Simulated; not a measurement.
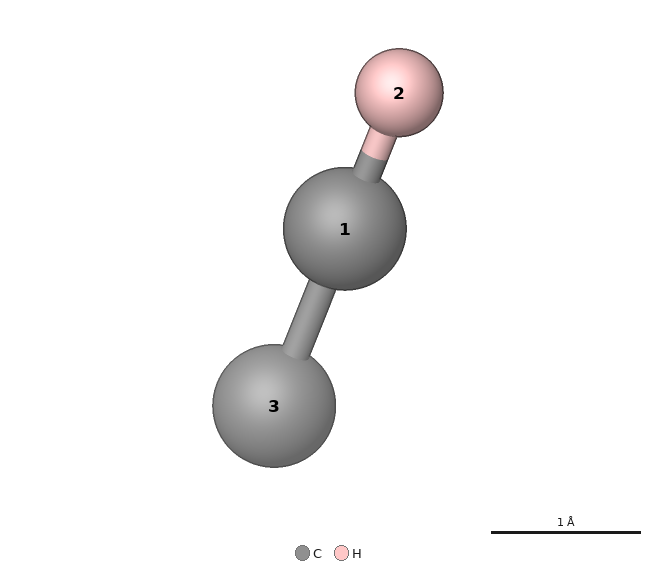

Source: calculation with the program.

Orthographic view. Distant atoms are faded towards the background colour. Charge 0, doublet. Geometry: a fixed input geometry, not necessarily a minimum.

Give the distance matrix in Å.

```tsv
atom	C1	H2	C3
C1	0.00		
H2	1.05	0.00	
C3	1.36	2.41	0.00
```
